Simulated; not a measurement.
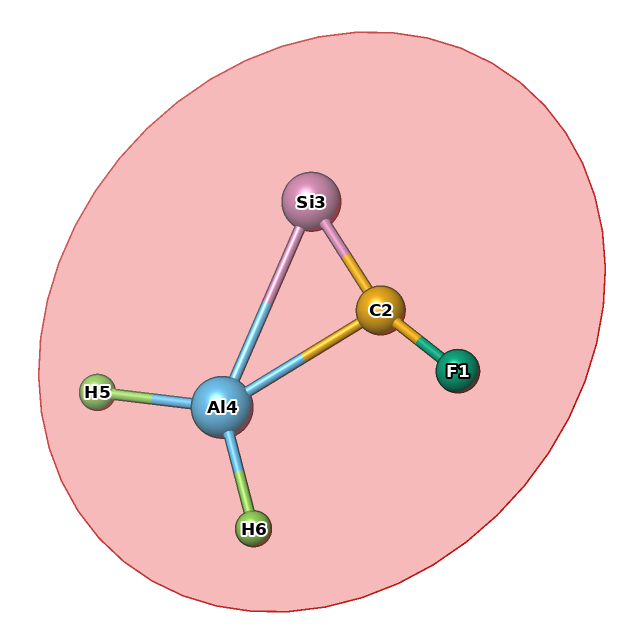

A disc through the centre of mass is drawn in. Depth is shown by fading: the farther an atom, the more it takes the colour of the background. The geometry was computed by an optimisation with PBE-D4/def2-SVP. No frequency run is at hand to confirm it as a minimum.

**Is the plane of the disc a mirror plane of the structure?**

Yes. The reflection leaves F1, C2, Si3, Al4, H5, H6 in place. The point group is Cs.

The calculation behind this (6 atoms in its input) took 12 s of wall time on 2 threads of Arm Neoverse V1. The host was shared, and the program was a development build.
